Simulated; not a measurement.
# From PBEsol to G0W0: MgI2 (1T monolayer), part 2 of 2

Aim: the quasiparticle gap of MgI2 (1T monolayer), starting from PBEsol.

PBEsol, then G0W0 on it, plane waves, PAW. Known limits of the many-body steps: not at the basis limit; coarse mesh for a sheet; no spin-orbit coupling.

So far. Step 3 (Bands along the symmetry lines): The gap is indirect, with the least direct gap 0.54 eV higher. Step 4 (One-shot GW): The gap on the mesh goes from 4.04 eV to 6.03 eV, a correction of +1.99 eV. Between the two edge states, bare exchange in place of the xc potential would open the gap by 7.14 eV, and correlation takes back 5.14 eV. The start differs from the 3.59 eV found before because this mesh misses an edge.

**4. One-shot GW (continued)**

Level of this step: G0W0 on PBEsol, plane waves, PAW.

Limits: finite bands, cutoff and mesh; coarse mesh for a sheet; no spin-orbit coupling. v1 is the top filled band, c1 the lowest empty one. Levels before and after the correction, in eV, zero at the valence-band top of each column:

```
           conduction bottom  valence top
Kohn-Sham               4.04         0.00
     G0W0               6.03         0.00
```

```
                    level  occupation  energy (eV)
Kohn-Sham         Γ v2-v1           2        0.000
Kohn-Sham            Γ c1           0        4.108
Kohn-Sham            Γ c2           0        4.846
Kohn-Sham  (0 0.333 0) v2           2       -0.746
Kohn-Sham  (0 0.333 0) v1           2       -0.396
Kohn-Sham  (0 0.333 0) c1           0        4.038
Kohn-Sham  (0 0.333 0) c2           0        5.329
     G0W0         Γ v2-v1           2        0.000
     G0W0            Γ c1           0        6.088
     G0W0            Γ c2           0        6.859
     G0W0  (0 0.333 0) v2           2       -0.801
     G0W0  (0 0.333 0) v1           2       -0.426
     G0W0  (0 0.333 0) c1           0        6.033
     G0W0  (0 0.333 0) c2           0        7.175
```

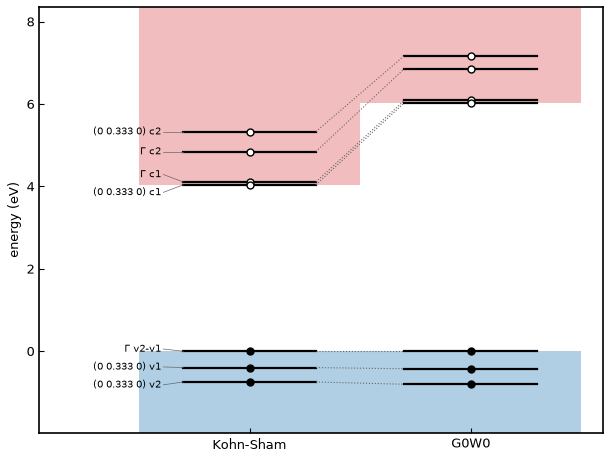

Levels before and after the correction. Shaded: valence and conduction bands. Filled marks are occupied levels, open marks empty ones.

How the two edges are built up, in eV (the quasiparticle level is the starting level plus Σx plus Σc less Vxc):

```
 run               edge  start      Σx     Σc     Vxc     Z     QP
G0W0        valence top  -6.24  -18.03   1.74  -15.24  0.79  -7.29
G0W0  conduction bottom  -2.20   -6.30  -3.41  -10.65  0.81  -1.26
```

**5. What spin-orbit coupling does to the gap**

Spin-orbit coupling can split or shift the edges; a non-collinear run measures by how much.

This step: DFT, PBEsol with spin-orbit coupling, plane waves, PAW.

File input.yaml:

```yaml
crystal:
  lattice:
    - [4.0722385127, 0.0, 0.0]
    - [-2.0361192563, 3.5266620022, 0.0]
    - [0.0, 0.0, 29.9]
  atoms:
    - { symbol: Mg, position: [0.0, 0.0, 0.5] }
    - { symbol: I, position: [0.3333333333, 0.6666666667, 0.5561655048] }
    - { symbol: I, position: [0.6666666667, 0.3333333333, 0.4438344952] }
  periodic: [true, true, false]
kpoints:
  mp_grid: { grid: [6, 6, 1] }
  band_path:
    path: [[0.0, 0.0, 0.0], [0.5, 0.0, 0.0], [0.3333333333, 0.3333333333, 0.0]]
    npoints: 1
hamiltonian:
  xc: pbesol
scf:
  occupations: { method: fixed }
  n_extra_bands: 10
magnetization:
  noncollinear: true
  spin_orbit: true
output:
  eigenvalues: true
  forces: true
  stress: true
```

On the command line:

```sh
$ dft run input.yaml --threads 8 --pin off --max-ram 17510MiB --backend cpu --events-out ev --progress --plain --runs-dir out
```

Numbers of over 12 decimals in the logs are rounded to 6 here.

Log:

```text
[...]
non-collinear run that drives no moment, with spin-orbit: no starting moment large enough to seed its density (crystal.atoms[].spin), no starting occupations that ask for one, no magnetisation constraint and no magnetic field, so the semilocal B_xc is pinned to zero
Crystal: 3 atoms, lattice volume = 429.406 Å³
Basis set: ecut = 420 eV, 8355 PW (Γ), exchange–correlation on 60×60×400 points (8 copies of the dense FFT grid, shifted against one another)
Bands: 54, of which v1, the nominal top of the filled ones, is band 44 counted from 1 (43 counted from 0)
Symmetry: 12 space group operations + 12 with time reversal
[...]
k-points: 7 of 36
Projection manifold: j_resolved (fully-relativistic pseudo-atomic orbitals)
[...]
SCF iter   1: F=—  HF=-16785.913034 eV  |F-HF|=—  |Δ(HF+E_count)|=         —  Δρ=7.99e-3  dr2=4.75e-1  dr2_m=0.00e0 (ungated)  ethr=1.09e-3  |M|=0.00e0 ∫|m|=0.00e0 μB  |m|>n=0.0e0 m-floor=0.0e0 τ_xc=0.0e0  β_m=0.30  ⟨swp⟩=3.4  Hψ=1357  notcnv=0  defer=48
[...]
spin=Noncollinear: Resta preconditioning applied to the charge; magnetization (m_x, m_y, m_z) channels mix plain (no charge-response kernel on spin).
SCF iter   2: F=—  HF=-16785.808558 eV  |F-HF|=—  |Δ(HF+E_count)|=   1.04e-1  Δρ=5.27e-3  dr2=1.77e-1  dr2_m=0.00e0 (ungated)  ethr=1.08e-3  |M|=0.00e0 ∫|m|=0.00e0 μB  |m|>n=0.0e0 m-floor=0.0e0 τ_xc=0.0e0  β_m=0.53  ⟨swp⟩=3.7  Hψ=210  notcnv=0  defer=42
[...]
SCF iter   8: F=-16785.766369 eV  HF=-16785.766369 eV  |F-HF|=4.26e-9  |Δ(HF+E_count)|=   4.84e-8  Δρ=9.75e-7  dr2=2.72e-9  dr2_m=0.00e0 (ungated)  ethr=2.27e-10  |M|=0.00e0 ∫|m|=0.00e0 μB  |m|>n=0.0e0 m-floor=0.0e0 τ_xc=0.0e0  ⟨swp⟩=36.1  Hψ=1960  notcnv=0
SCF 1 converged in 8 iterations: F = -16785.766369 eV  dr2 = 2.72e-9
[...]
SCF converged after 8 iterations
Magnetization: |M| = 0.0000 μB,  M = (+0.0000, +0.0000, +0.0000) μB
Absolute magnetization: 0.0000 μB (∫|m|)
  site 0: m = (+0.0000, +0.0000, +0.0000) μB, |m| = 0.0000 μB  (R = 1.19 Å)
  site 1: m = (+0.0000, +0.0000, +0.0000) μB, |m| = 0.0000 μB  (R = 1.19 Å)
  site 2: m = (+0.0000, +0.0000, +0.0000) μB, |m| = 0.0000 μB  (R = 1.19 Å)
Free energy (F): -16785.766369 eV
[...]
Internal energy: -16785.766369 eV  (E = F + TS)
E sigma→0 (E₀):  -16785.766369 eV
Fermi energy:    -5.899246 eV
[...]
--- Forces (eV/Å), atoms counted from 1 ---
  atom   1  Mg    -0.00000000     0.00000000     0.00000000
  atom   2  I      0.00000000     0.00000000     0.05901998
  atom   3  I     -0.00000000     0.00000000    -0.05901998
  max |Σ_I F_I| component: 1.16e-18 eV/Å
--- 2D stress c σ (N/m, compression-positive) ---
        0.710890      -0.000000       0.000000
       -0.000000       0.710890       0.000000
        0.000000       0.000000       0.000000
  P = ½ c Tr σ = 0.7109 N/m
--- Band table (eV; the first three rows and the last of 7) ---
  k-point 0: bands = [... 40 lower, -6.1986, -6.1986, -5.8992, -5.8992, -2.1355, -2.1355, -1.4021 (-1.4021°), -1.4021 (-1.4021°), ... 6 higher]
  k-point 1: bands = [... 40 lower, -6.6560, -6.6560, -6.2253, -6.2253, -1.4546 (-1.4546°), -1.4546 (-1.4546°), -0.8352 (-0.8352°), -0.8352 (-0.8352°), ... 6 higher]
  k-point 2: bands = [... 40 lower, -7.0821, -7.0821, -6.4781, -6.4781, -2.2015, -2.2015, -0.9193, -0.9193, ... 6 higher]
  k-point 6: bands = [... 40 lower, -7.2337, -7.2337, -7.0880, -7.0880, -1.8806, -1.8806, -0.0205, -0.0205, ... 6 higher]
  ° read free of the cell's end (the report's vacuum.weakly_bound_levels)
```

Run time: 9.3 s. Hardware: 8 threads of Arm Neoverse V1, shared host; peak memory 2 GiB; 68 s of CPU time.

Numbers from this step:

```
gap                             : 3.222 eV
valence top at                  : Γ
conduction bottom at            : M
least direct gap                : 3.764 eV
cell height                     : 29.9 Å
thickness between outer atoms   : 3.359 Å
ionisation potential (top face) : 5.899 eV
electron affinity (top face)    : 2.677 eV
```

The gap stands −0.36 eV against PBEsol.

With spin-orbit coupling the PBEsol gap goes from 3.586 eV to 3.222 eV, a change of −0.364 eV, read at the same corners and edge points and on the mesh. Added to the G0W0 gap, 6.033 eV, it gives 5.669 eV.

**6. Outcome**

| Property | Result |
| --- | --- |
| PBEsol gap | 3.59 eV, indirect |
| G0W0 gap on the mesh | 6.03 eV, from k = Γ to k = (0.000, 0.333, 0.000) |
| with the spin-orbit change | 5.67 eV |
| GW settings | 3×3×1 mesh, 510 empty bands, screening to 65 eV |
| known limits | not at the basis limit; coarse mesh for a sheet |

The starting gap on the GW mesh lies 0.45 eV above that of the first step, which used other files or more points, so the gap over the zone is lower by roughly that much. G0W0 changes the gap by +1.99 eV, from 4.04 eV to 6.03 eV on the mesh: the valence edge shifts by −1.05 eV and the conduction edge by +0.94 eV on the run's own scale; in a sheet such absolute shifts are far from their band limit. Z is 0.79 and 0.81 at the edges, as usual for well-defined quasiparticles. The GW step took 31 s, about 12 times the 2.6 s of the PBEsol step. Bands and cutoff are finite, so the gap is not at the basis limit. The miss can reach some tenths of an eV and take either sign; the mesh is an error of its own. The mesh in the plane is coarse for a sheet; gap and any exciton binding can still move on denser ones.

[Paths, hosts, dates, memory and timing lines, banners, echoed tables and standing remarks are left out of the program output.]

[Logs are printed without paths, hosts, clocks, repeated set-up lines and the standing remarks that a program may print on its own settings, such as how far it seeks lower states.]

[Runs of the session that timed out or met a known fault of the program may be left out.]

[Cells called generated may have been cut or substituted from an entry of the Crystallography Open Database or the Materials Project.]

[Hosts, paths, dates, database ids (printed as entryN), source tags and the programs' standing remarks are cut or masked in the printed files.]
